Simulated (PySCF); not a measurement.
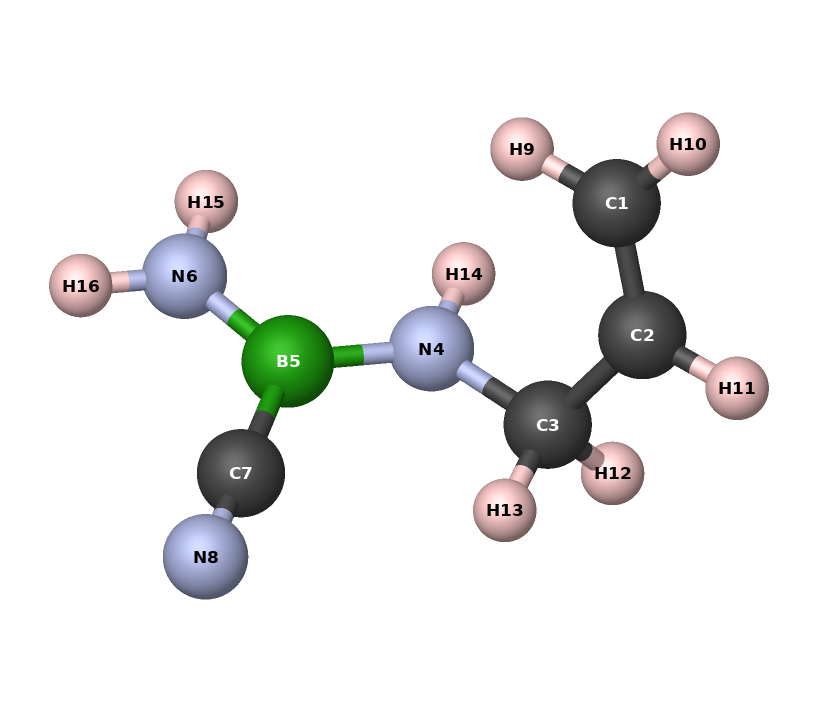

Every bond is drawn as one stick. The computed structure is the end point of a GFN2-xTB optimisation. No frequency run is at hand to confirm it as a minimum. Computed with PBE0/pcSseg-1 (PySCF 2.14.0).

### Which bond between heavy atoms has the highest Mayer bond order?

C7–N8, 2.94, at a length of 1.148 Å.

### Which bond between heavy atoms has the lowest Mayer bond order?

B5–C7, 0.85, at 1.538 Å.

List the Mayer bond orders of C1–C2, C2–C3, C3–N4, N4–B5, B5–N6, B5–C7, C7–N8 (bonds between heavy atoms, one of each equivalent set).

| bond | Mayer order | length (Å) |
| --- | --- | --- |
| C1–C2 | 2.00 | 1.319 |
| C2–C3 | 1.02 | 1.505 |
| C3–N4 | 0.98 | 1.441 |
| N4–B5 | 1.20 | 1.400 |
| B5–N6 | 1.26 | 1.403 |
| B5–C7 | 0.85 | 1.538 |
| C7–N8 | 2.94 | 1.148 |

The geometry is semi-empirical. Around B such bond lengths and angles can be off by a tenth of an ångström or more and by several degrees, and values that hang on the shape move with them.

The PBE0/pcSseg-1 NMR shielding run behind this (16 atoms in its input) took 23 s of wall time on one thread of Arm Neoverse V2, with a peak memory of 0.86 GiB. The host was shared, so the time is rough.
